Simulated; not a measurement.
C₂H₆N₂Si

```xyz
11

C    -1.5352    1.8005   -0.8734
N    -0.9102    0.8611   -1.4733
C    -0.2790   -0.1710   -0.7625
N     0.4585    0.0470    0.2598
Si    1.4013   -1.2176    1.1395
H    -1.6743    1.8207    0.2119
H    -1.9452    2.6202   -1.4569
H    -0.4499   -1.1512   -1.2233
H     1.1775   -2.6037    0.5723
H     2.8585   -0.8745    1.0534
H     0.9633   -1.1884    2.5733
```

Method: RKS PBE0-D4/6-31G.

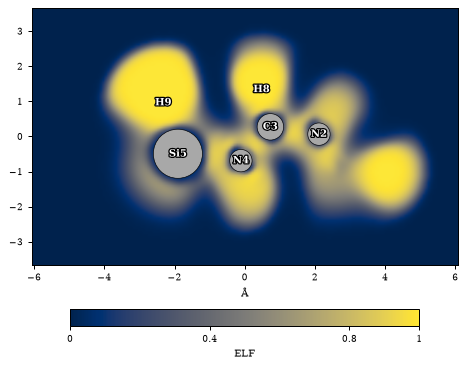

Figure 1. Electron localisation function on the plane of atoms N4, Si5 and H9. Grey discs cover the atomic cores.

Q: What do the fields say about this system?

A: The section cuts through N, C, Si and H sites.
C–N (1.28 Å): the ELF peaks at about 0.90 between the atoms; localised, covalent bonding.
Si–N (1.81 Å): the ELF peaks at about 0.90 between the atoms: a polar covalent bond.
C–H (1.10 Å): the ELF climbs to about 1 towards the hydrogen, as it does in any bond to H (a covalent bond by its length).
C–N (1.40 Å): the ELF peaks at about 0.90 between the atoms, as expected for localised, covalent bonding.
Si–H (1.51 Å): the ELF climbs to about 1 towards the hydrogen.
The ELF also peaks beside N4 and N2, away from the bonds: lone-pair regions.

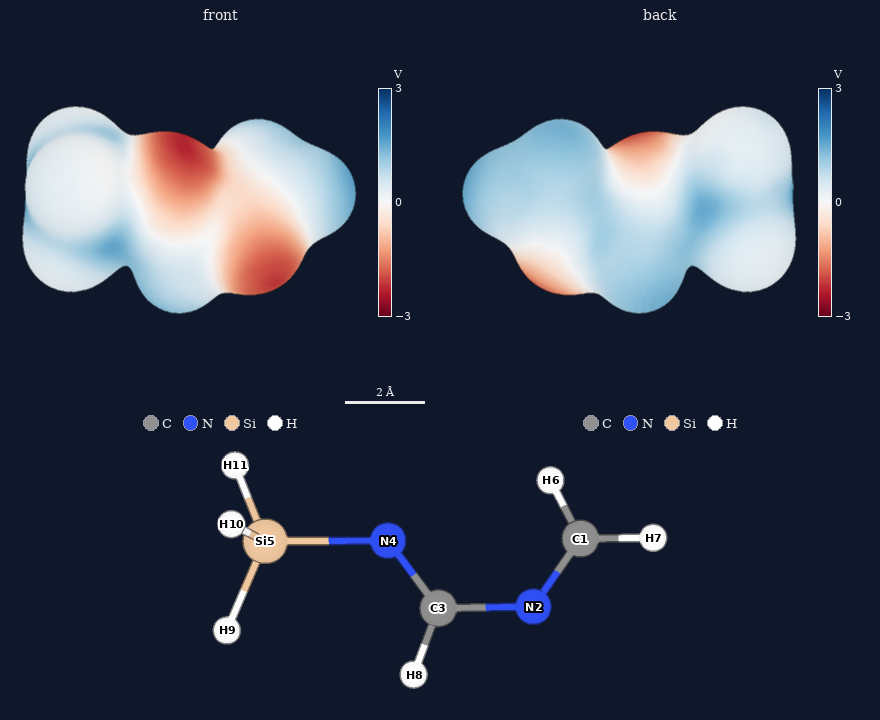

Figure 2. The molecular electrostatic potential painted on the density surface at 0.004 e/bohr³, seen from the front and from behind; the colour scale runs from red (negative) to blue (positive). The bare structure is drawn below in the same view.

Q: Where is the surface potential most negative and most positive?

A: The most negative region (about −2.3 V, or −53 kcal/mol for a unit charge) lies over N4, the most positive (about +1.7 V, or +39 kcal/mol for a unit charge) over Si5. N4 is a likely acceptor of a hydrogen bond.

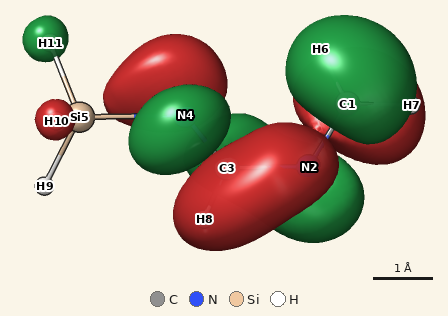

Figure 3. The LUMO at ±0.08 Å⁻³ᐟ² (green and red are the two phases), seen at a tilt.

Q: Where does this orbital lie, and at what energy?

A: Its weight (Hirshfeld) is mainly on C1 (about 35 %), N2 (about 20 %), N4 (about 15 %) and C3 (about 15 %). Its energy is −1.41 eV.

The PBE0-D4/6-31G relaxation behind this (11 atoms in its input) took 62 s of wall time on one thread (processor not recorded). Launch command: `dft run input.yaml --threads 1 --pin off --max-ram 2048MiB --backend cpu --events-out ev --progress --plain --runs-dir out`. The program was a development build.
